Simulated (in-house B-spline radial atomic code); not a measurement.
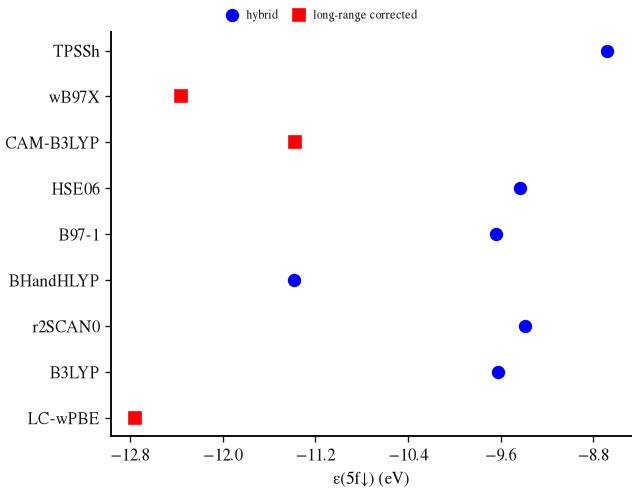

The Bk⁺ ion in the configuration [Rn] 5f9 7s1 (high spin). All runs are scalar-relativistic, spin-polarised and spherical, computed with an in-house B-spline radial code (spin-free X2C). The plot shows the eigenvalue (eV) of the 5f down orbital by 9 methods.

Question: Rank the methods.

Answer: The deepest is LC-wPBE (−12.8) and the shallowest TPSSh (−8.68), a spread of 4.08 eV. In order (eV): LC-wPBE (−12.8), wB97X (−12.4), BHandHLYP (−11.4), CAM-B3LYP (−11.4), B97-1 (−9.64), B3LYP (−9.62), HSE06 (−9.44), r2SCAN0 (−9.39), TPSSh (−8.68).

Timing: 9 timed runs behind this took 1.6 to 14 s of wall time each (median 2.2 s), on one thread (processor not recorded).
